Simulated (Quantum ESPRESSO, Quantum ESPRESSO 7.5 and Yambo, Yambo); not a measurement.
## Ti2CO2 (MXene monolayer): G0W0 on several meshes in Yambo

Wanted: mesh dependence of G0W0 for Ti2CO2 (MXene monolayer).

Program: Quantum ESPRESSO 7.5 and Yambo 5.3.0. Level of theory: PBE and many-body steps on it, plane waves. Results are calculated unless marked as measured.

**1. Set-up**

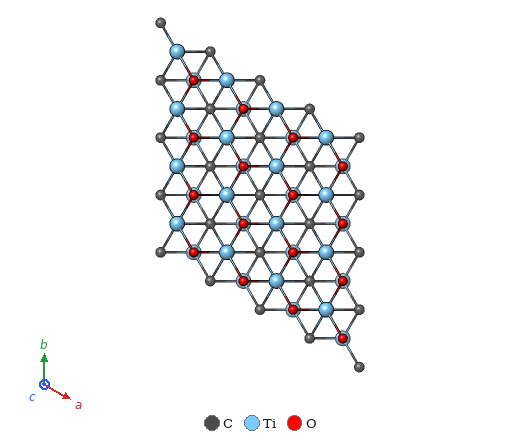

Start, viewed from above; carbon dark grey, titanium blue, oxygen red. 4×4×1 cells are drawn. Some periodic images of atoms are drawn too.

The cell holds 5 atoms: 1 C, 2 Ti and 2 O. Its edges and angles: a = 3.029 Å, b = 3.029 Å, c = 18.000 Å, α = 90.0°, β = 90.0°, γ = 120.0°. Vacuum lies along c.

Structure file:

```cif
data_structure
_symmetry_space_group_name_H-M 'P 1'
_symmetry_Int_Tables_number 1
_cell_length_a 3.0291
_cell_length_b 3.0291
_cell_length_c 18.0000
_cell_angle_alpha 90.000
_cell_angle_beta 90.000
_cell_angle_gamma 120.000
_cell_volume 143.03
loop_
_atom_site_label
_atom_site_type_symbol
_atom_site_fract_x
_atom_site_fract_y
_atom_site_fract_z
_atom_site_occupancy
C1 C 0.00000 0.00000 0.50000 1
Ti2 Ti 0.33333 0.66667 0.57260 1
Ti3 Ti 0.66667 0.33333 0.42740 1
O4 O 0.66667 0.33333 0.62280 1
O5 O 0.33333 0.66667 0.37720 1
```

The structure was relaxed with PBE. The runs that relaxed it are not among those shown.

**2. Empty states on the mesh, 9×9×1 mesh, 210 bands**

This step: Quantum ESPRESSO 7.5; DFT, PBE, plane waves, norm-conserving pseudopotentials.

The sums over transitions need many empty states on a uniform mesh; this step solves for them.

Contents of pw.in:

```
&control
  calculation = 'nscf'
  prefix = 'x'
  outdir = 'o'
  pseudo_dir = 'pseudo'
/
&system
  ibrav = 0
  nat = 5
  ntyp = 3
  ecutwfc = 76.0
  nbnd = 210
  force_symmorphic = .true.
/
&electrons
  conv_thr = 1e-9
  electron_maxstep = 80
  diago_full_acc = .true.
  diago_thr_init = 5e-6
/
ATOMIC_SPECIES
  C 12.011 C.upf
  Ti 47.867 Ti.upf
  O 15.999 O.upf
CELL_PARAMETERS angstrom
  3.0291319130 -0.0000000002 0.0000000000
  -1.5145659563 2.6233051882 0.0000000000
  0.0000000000 0.0000000000 18.0000000000
ATOMIC_POSITIONS crystal
  C 0.0000000000 0.0000000000 0.5000000000
  Ti 0.3333333333 0.6666666667 0.5725987527
  Ti 0.6666666667 0.3333333333 0.4274012473
  O 0.6666666667 0.3333333333 0.6228029936
  O 0.3333333333 0.6666666667 0.3771970064
K_POINTS automatic
  9 9 1 0 0 0
```

Started as:

```
$ OMP_NUM_THREADS=1 mpirun -n 8 pw.x -nk 4 -in pw.in > pw.out
```

Log:

```text
Program PWSCF v.7.5 starts

     This program is part of the open-source Quantum ESPRESSO suite
     for quantum simulation of materials; please cite
         "P. Giannozzi et al., J. Phys.:Condens. Matter 21 395502 (2009);
         "P. Giannozzi et al., J. Phys.:Condens. Matter 29 465901 (2017);
         "P. Giannozzi et al., J. Chem. Phys. 152 154105 (2020);
     in publications or presentations arising from this work. More details at

     Atomic positions and unit cell read from directory:
     o/x.save/

     Message from routine setup:
[...]
k = 0.0000 0.2566 0.0000 ( 10770 PWs)   bands (ev):

[...]
29.1540  29.8935  30.0464  30.2684  30.2743  31.5084  32.0281  32.3063
     [... 15 further rows ...]
    68.3278  68.4010  68.6531  68.6531  68.8728  69.2332  69.7139  69.8569
    70.0349  70.2970

          k = 0.0000 0.3849 0.0000 ( 10776 PWs)   bands (ev):

     [... further k-points ...]

     highest occupied, lowest unoccupied level (ev):     0.7887    1.1487

     XML data file, pseudopotentials, collected wavefunctions

=------------------------------------------------------------------------------=
   JOB DONE.
=------------------------------------------------------------------------------=
```

Run time: 23 s. Hardware: 8 MPI ranks of Intel Xeon at 2.60GHz (Ice Lake), shared host; peak memory 1.3 GiB.

This step gave:

```
gap                                                           : 0.3600 eV
k of the valence top                                          : 0, 0, 0
k of the conduction bottom                                    : 0, 0.4444, 0
least direct gap                                              : 0.6499 eV
k points computed                                             : 12
lowest point of the top converged band, above the valence top : 64.9001 eV
```

On this mesh the gap is 0.360 eV.

The density comes from a self-consistent run that is not shown.

**3. Conversion and set-up**

This step: Yambo 5.3.0; conversion and set-up on PBE, plane waves, norm-conserving pseudopotentials.

The states are converted to the many-body program's format and the q mesh is built.

Started as:

```
$ (cd o/x.save; p2y > p2y.log; mv SAVE ../..); yambo > setup.log
```

Log:

```text
 Yambo, version 5.3.0

 [02] CORE Variables Setup
 =========================

  [02.01] Unit cells
  ==================

  Cell kind             :  HCP
  Atoms in the cell     :  C  Ti  O
  number of C  atoms    :  1
  number of Ti atoms    :  2
  number of O  atoms    :  2

  List of atomic masses
  Mass of C     :  12.01100
  Mass of Ti    :  47.86700
  Mass of O     :  15.99900

  List of atomic coordinates    : [cc]
  C1       :   0.00000   0.00000  17.00754  order 1
  Ti1       : -0.34248E-10   3.3049       19.477      order 2
[...]
K/Q-points units:
 rlu = crystal or reduced units; cc = cartesian coordinates; iku = interal k-units

 Q [ 1]         [rlu]:  0.000000  0.000000  0.000000
 Q [ 2]         [rlu]: -0.30039E-17  0.11111       0.0000
 Q [ 3]         [rlu]: -0.60078E-17  0.22222       0.0000
[...]
Q [ 8]         [rlu]:  0.111111  0.333333  0.000000
 Q [ 9]         [rlu]:  0.111111  0.444444  0.000000
 Q [10]         [rlu]:  0.222222  0.222222  0.000000
 Q [11]         [rlu]:  0.222222  0.333333  0.000000
 Q [12]         [rlu]:  0.333333  0.333333  0.000000

  [03.01] X indexes
  =================

   [03.01.01] Sigma indexes
   ========================

 [06] Game Over & Game summary
```

**4. 9×9×1**

Now the one-shot GW correction: screening in the RPA, then the self-energy of the levels asked for.

This step: G0W0 on PBE, plane waves, norm-conserving pseudopotentials.

Contents of gw2.in:

```
HF_and_locXC
gw0
dyson
ppa
em1d
rim_cut
rim_w
RandQpts= 3000000
RandGvec= 100 RL
CUTGeo= "slab z"
RandGvecW= 9 RL
EXXRLvcs= 76 Ry
VXCRLvcs= 304 Ry
Chimod= "HARTREE"
% BndsRnXp
 1 | 108 |
%
NGsBlkXp= 8 Ry
% LongDrXp
 1 | 1 | 0 |
%
% GbndRnge
 1 | 108 |
%
DysSolver= "n"
ExtendOut
PPAPntXp= 27.21138 eV
% QPkrange
 1 | 1 | 19 | 22 |
 5 | 5 | 19 | 22 |
%
```

Started as:

```
$ OMP_NUM_THREADS=1 mpirun -n 8 yambo -F gw2.in -J gw2 -C gw2 > gw2.log
```

Log:

```text
 Yambo, version 5.3.0

 [02] CORE Variables Setup
 =========================

  [... cell, symmetries and grids as in the set-up ...]

  [02.05] Energies & Occupations
  ==============================

  [X] === General ===
  [X] Electronic Temperature                        :  0.000000  0.000000 [eV K]
  [X] Bosonic    Temperature                        :  0.000000  0.000000 [eV K]
  [X] Finite Temperature mode                       : no
  [X] El. density                                   :  0.27965E+24 [cm-3]
  [X] Fermi Level                                   :  0.788688 [eV]

  [X] === Gaps and Widths ===
  [X] Conduction Band Min                           :  0.359985 [eV]
  [X] Valence Band Max                              :  0.000000 [eV]
  [X] Filled Bands                                  :  20
  [X] Empty Bands                                   :   21  210
  [X] Direct Gap                                    :  0.649931 [eV]
  [X] Direct Gap localized at k                     :  1
  [X] Indirect Gap                                  :  0.359985 [eV]
  [X] Indirect Gap between kpts                     :   1   5
  [X] Last valence band width                       :  2.814646 [eV]
  [X] 1st conduction band width                     :  0.789666 [eV]

 [03] Transferred momenta grid and indexing
 ==========================================

 IBZ Q-points                                      :  12
 BZ  Q-points                                      :   81

 K/Q-points units:
 rlu = crystal or reduced units; cc = cartesian coordinates; iku = interal k-units

 Q [ 1]         [rlu]:  0.000000  0.000000  0.000000
 Q [ 2]         [rlu]: -0.30039E-17  0.11111       0.0000
 Q [ 3]         [rlu]: -0.60078E-17  0.22222       0.0000
 Q [ 4]         [rlu]: -0.90117E-17  0.33333       0.0000
 Q [ 5]         [rlu]: -0.12016E-16  0.44444       0.0000
 Q [ 6]         [rlu]:  0.111111  0.111111  0.000000
 Q [ 7]         [rlu]:  0.111111  0.222222  0.000000
 Q [ 8]         [rlu]:  0.111111  0.333333  0.000000
 Q [ 9]         [rlu]:  0.111111  0.444444  0.000000
 Q [10]         [rlu]:  0.222222  0.222222  0.000000
 Q [11]         [rlu]:  0.222222  0.333333  0.000000
 Q [12]         [rlu]:  0.333333  0.333333  0.000000

 [04] Coloumb potential Random Integration (RIM)
 ===============================================

 Performing RIM of v_slab

  [04.01] RIM initialization
  ==========================

  * Diagonal components only detected *

  8 x (sBL volume)        :  0.025381 [a.u.]
  sBZ random points       :  3000000
  Points outside the sBZ  :  24000829
  RL volume               :  0.256982 [a.u.]
  Integrated volume       :  0.256974 [a.u.]

  [04.02] RIM integrals
  =====================

  Gamma point sphere radius             :  0.033067 [a.u.]
  Points outside the sphere             :  2398884
  [Int_sBZ(q=0) 1/q^2]*(Vol_sBZ)^(-1/3) =:  7.501542
                                 should be <:  7.795600

  Summary of Coulomb integrals for non-metallic bands |Q|[au] RIM/Bare

  Q [1] 0.100000E-4 0.962279 * Q [2] 0.140828 1.003926
  Q [6] 0.243922 1.026489 * Q [3] 0.281656 1.024712
  Q [7] 0.372596 1.018044 * Q [4] 0.422485 1.014796
  Q [10] 0.487843 1.011456 * Q [8] 0.507763 1.010639
  Q [5] 0.563313 1.008724 * Q [11] 0.613856 1.007362
  Q [9] 0.645356 1.006671 * Q [12] 0.731765 1.005179
  Non-periodic chartesian directions : none
  Optical renormalization            :  34.01507 [au]
  Polarizability dimension           : length

 [05] Coloumb potential CutOffslab
 =================================

 Cut directionsZ
 Slab Cutoff:Z
 Symmetry test passed : yes

 [06] Dipoles
 ============

  [06.01] Setup: observables and procedures
  =========================================

  [WARNING] [x,Vnl] slows the Dipoles computation. To neglect it rename the ns.kb_pp file

 [07] Dynamic Dielectric Matrix (PPA)
 ====================================

 [SLK-Inversion]  Pools        :  2
 [SLK-Inversion]  BLACS grid   :  2  2

[...]
BZ energy Double Grid                            : no
  BZ energy DbGd points                            : 0
  BZ Q point size factor                           : -1.000000
  X Optical Averaged directions                    : none

 [08] Local Exchange-Correlation + Non-Local Fock
 ================================================

 [VXC] Plane waves :   86337
 [EXS] Plane waves :  10745

 QP @ state[ 1 ] K range:  1  1
 QP @ state[ 1 ] b range:  19  22
 QP @ state[ 2 ] K range:   5   5
 QP @ state[ 2 ] b range:  19  22

 [xc] Functional : Perdew, Burke & Ernzerhof(X)+Perdew, Burke & Ernzerhof(C)
 [xc] LIBXC used to calculate xc functional
  PP Number of Atomic Species                      :  3
  NLCC RL compoments                               :   86337
  PP Number of Atomic Species                      :  3
  NLCC RL compoments                               :   86337

 [xc] E_xc :  -23.30787 [Ha]
      E_xc :  -46.61575 [Ry]

  Local XC kind (lXC) : Perdew, Burke & Ernzerhof(X)+Perdew, Burke & Ernzerhof(C)
  Non-Local XC kind (nlXC) : Hartree-Fock

  Corrections @ K [1] :  [eV]
 <19|nlXC|19> = -18.33293 -0.18134E-17 <19|lXC|19> = -17.47695  0.000000
 <20|nlXC|20> = -18.33293  0.68642E-17 <20|lXC|20> = -17.47695  0.000000
 <21|nlXC|21> = -12.84334  0.26556E-17 <21|lXC|21> = -19.73059  0.000000
 <22|nlXC|22> = -12.84335 -0.27209E-17 <22|lXC|22> = -19.73059 -0.75527E-15

  Corrections @ K [5] :  [eV]
 <19|nlXC|19> = -19.71476  0.57288E-17 <19|lXC|19> = -16.93798 -0.47204E-16
 <20|nlXC|20> = -18.40304  0.15666E-16 <20|lXC|20> = -16.60656 -0.43332E-16
 <21|nlXC|21> = -13.15493  0.44596E-18 <21|lXC|21> = -18.77189  0.000000
 <22|nlXC|22> = -12.24535  0.56936E-18 <22|lXC|22> = -20.26081  0.000000

 [09] Dyson equation: Newton solver
 ==================================

  [09.01] RIM-W interpolation
  ===========================

  [WARNING] RIM-W works only for 2D semiconductors with slab cutoff
  Found compatible q grid: 2D
  q_min[ 1 ]:  0.11111      0.31452E-11   0.0000     [rlu]
   0.111111  0.055556  0.000000 [iku]
  q_min[ 2 ]:  0.26210E-11  0.11111       0.0000     [rlu]
   0.11092E-10  0.11111       0.0000     [iku]
  G-vectors :   9
  G-vectors loaded:   63
  Number of interpolated frequencies:  2

  Evaluating coefficients q = 0
  Evaluating coefficients q = 0

  [09.02] RIM-W integrals
  =======================

  8 x (sBL volume)        :  0.025381 [a.u.]
  sBZ random points       :  3000000
  Points outside the sBZ  :  24000829
  RL volume               :  0.256982 [a.u.]
  Integrated volume       :  0.256974 [a.u.]

  [09.03] RIM integrals
  =====================

  Comparison between head Wc = W - v averages: < Wc > [au] RIM-W/RIM

   < -Wc [Q = 1] > 0.372476E-1 0.112318E-3 * < -Wc [Q = 2] > 0.004755 0.004617
   < -Wc [Q = 3] > 0.901262E-3 0.884568E-3 * < -Wc [Q = 4] > 0.321095E-3 0.318129E-3
   < -Wc [Q = 5] > 0.151886E-3 0.151087E-3 * < -Wc [Q = 6] > 0.001295 0.001265
   < -Wc [Q = 7] > 0.443738E-3 0.438891E-3 * < -Wc [Q = 8] > 0.199591E-3 0.198421E-3
   < -Wc [Q = 9] > 0.105573E-3 0.105180E-3 * < -Wc [Q = 10] > 0.221732E-3 0.220375E-3
   < -Wc [Q = 11] > 0.120785E-3 0.120318E-3 * < -Wc [Q = 12] > 0.744763E-4 0.742576E-4

  Comparison between head Wc = W - v averages: < Wc > [au] RIM-W/RIM

   < -Wc [G = 1,G`=0] > 0.372476E-1 0.112318E-3 * < -Wc [G = 2,G`=0] >-0.001766 0.000000
   < -Wc [G = 3,G`=0] >-0.001766 0.000000 * < -Wc [G = 4,G`=0] > 0.214543E-4  0.00000
   < -Wc [G = 5,G`=0] > 0.214589E-4  0.00000 * < -Wc [G = 6,G`=0] > 0.114869E-3  0.00000
   < -Wc [G = 7,G`=0] > 0.114865E-3  0.00000 * < -Wc [G = 8,G`=0] >-0.229472E-4  0.00000
   < -Wc [G = 9,G`=0] >-0.229478E-4  0.00000

 [10] G0W0 (W PPA)
 =================

 [  GW  ] Bands range     :    1  108
 [GW/PPA] G damping       :  0.100000 [eV]

 QP @ state[ 1 ] K range:  1  1
 QP @ state[ 1 ] b range:  19  22
 QP @ state[ 2 ] K range:   5   5
 QP @ state[ 2 ] b range:  19  22

  Sc/G bands                                       :    1  108
  Sc/G damping                                     :  0.100000 ev
  Sc bands terminator                              : no
  Sx RL components                                 :  10745

  QP @ state[ 1 ] K range                          :  1  1
  QP @ state[ 1 ] b range                          :  19  22
  QP @ state[ 2 ] K range                          :   5   5
  QP @ state[ 2 ] b range                          :  19  22
  GF energies kind                                 : Perdew, Burke & Ernzerhof(X)+Perdew, Burke & Ernzerhof(C)
  GF WF`s kind                                     : Perdew, Burke & Ernzerhof(X)+Perdew, Burke & Ernzerhof(C)
  Xs energies kind                                 : Perdew, Burke & Ernzerhof(X)+Perdew, Burke & Ernzerhof(C)
  Xs WF`s kind                                     : Perdew, Burke & Ernzerhof(X)+Perdew, Burke & Ernzerhof(C)

 [14] Game Over & Game summary
```

Numbers from this step:

| Property | Result |
| --- | --- |
| G0W0 gap on the points computed | 1.110 eV |
| starting gap on the mesh | 0.3600 eV |
| k of the valence top | 0, 0, 0 |
| k of the conduction bottom | 0, 0.4444, 0 |
| least direct G0W0 gap on the computed points | 1.592 eV |
| Z at the valence top | 0.7093 |
| Z at the conduction bottom | 0.6987 |

The gap on the mesh goes from 0.36 eV to 1.11 eV, a correction of +0.75 eV.

**5. Empty states on the mesh, 6×6×1 mesh, 108 bands**

This step: Quantum ESPRESSO 7.5; DFT, PBE, plane waves, norm-conserving pseudopotentials.

Edit pw.in of step 2 so:

```diff
@@ -11,3 +11,3 @@
   ecutwfc = 76.0
-  nbnd = 210
+  nbnd = 108
   force_symmorphic = .true.
@@ -35,2 +35,2 @@
 K_POINTS automatic
-  9 9 1 0 0 0
+  6 6 1 0 0 0
```

Started as:

```
$ OMP_NUM_THREADS=1 mpirun -n 8 pw.x -nk 4 -in pw.in > pw.out
```

Log:

```text
[banner, memory and clock lines left out]
Program PWSCF v.7.5 starts

     Atomic positions and unit cell read from directory:
     o/x.save/

     Message from routine setup:
     using ibrav=0 with symmetry is DISCOURAGED, use correct ibrav instead

     bravais-lattice index     =            0
     lattice parameter (alat)  =       5.7242  a.u.
     unit-cell volume          =     965.2418 (a.u.)^3
     number of atoms/cell      =            5
     number of atomic types    =            3
     number of electrons       =        40.00
[...]
37.6312  37.6312  37.9703  38.1806

          k = 0.0000 0.1925 0.0000 ( 10750 PWs)   bands (ev):

[...]
37.6966  38.1943  38.2895  38.6813

          k = 0.0000 0.3849 0.0000 ( 10776 PWs)   bands (ev):

[...]
35.2316  35.3667  35.9314  36.4573  36.5341  36.9639  37.2207  37.4251
    37.9958  38.1469  38.3436  38.5693  38.7629  39.1223  39.6464  39.7032
    39.9202  39.9412  40.4727  40.6981

          k =-0.0000-0.5774 0.0000 ( 10810 PWs)   bands (ev):

     [... further k-points ...]

     highest occupied, lowest unoccupied level (ev):     0.7887    1.1335

     XML data file, pseudopotentials, collected wavefunctions
```

The job ended after 7.7 s (8 MPI ranks; peak memory 0.9 GiB).

This step gave:

```
gap                                                           : 0.3448 eV
k of the valence top                                          : 0, 0, 0
k of the conduction bottom                                    : 0, -0.5, 0
least direct gap                                              : 0.6499 eV
k points computed                                             : 7
lowest point of the top converged band, above the valence top : 37.39 eV
```

On this mesh the gap is 0.345 eV.

(Part 1 of 2 ends here.)

[Paths, hosts, dates, memory and timing lines, banners, echoed tables and standing remarks are left out of the program output.]

[Logs are printed without paths, hosts, clocks, repeated set-up lines and the standing remarks that a program may print on its own settings, such as how far it seeks lower states.]

[Runs of the session that timed out or met a known fault of the program may be left out.]

[Hosts, paths, dates, database ids (printed as entryN), source tags and the programs' standing remarks are cut or masked in the printed files.]
